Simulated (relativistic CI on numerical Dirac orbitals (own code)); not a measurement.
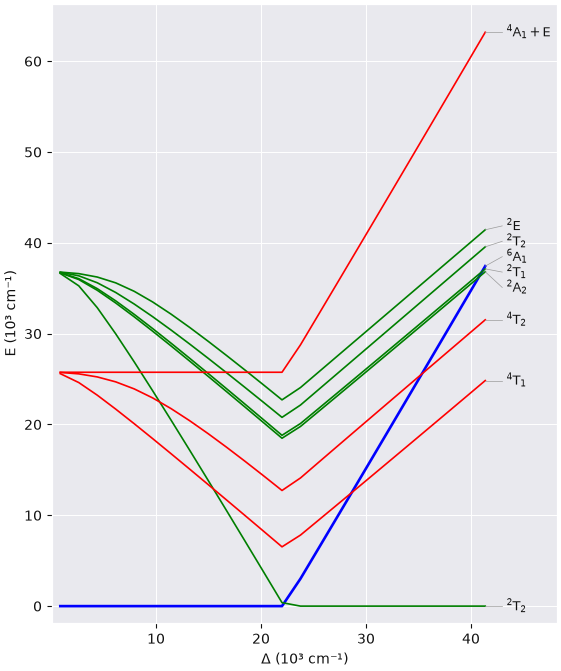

Term energies above the ground term against the cubic field splitting, with B = 880 cm⁻¹, C = 3,390 cm⁻¹. Parametric ligand-field model of a d shell (Racah B and C, crystal field, no spin-orbit coupling), computed by exact diagonalisation. Parity subscripts are left off.

### Which d count and geometry does this diagram belong to?

d⁵ in an octahedral field (for d⁵ the octahedral and tetrahedral diagrams are the same). The ground state changes: ⁶A₁ from Δ = 880 cm⁻¹, then ²T₂ from Δ = 23,760 cm⁻¹. This is a change of spin, from S = 2.5 to S = 0.5, between Δ = 22,000 cm⁻¹ and Δ = 23,760 cm⁻¹.
